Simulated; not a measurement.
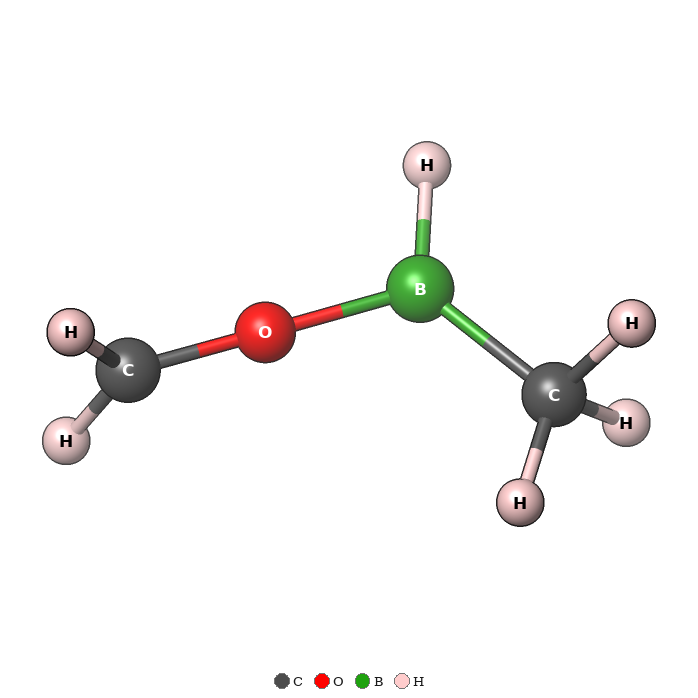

Depth is shown by fading: the farther an atom, the more it takes the colour of the background. The species has charge +1 and is a spin singlet. The computed structure is the end point of a PBE-D4/def2-SVP optimisation. No frequency run is at hand to confirm it as a minimum.

**Which symmetry elements does this geometry have?**

It has 1 mirror plane, so the point group is Cs. The group has 2 operations. The geometry is achiral, and symmetry allows a dipole moment.

Cost: a run of the calculation behind this (10 atoms in its input) took 27 s of wall time on 2 threads of Intel Xeon at 2.5 GHz. The host was shared, and the program was a development build.
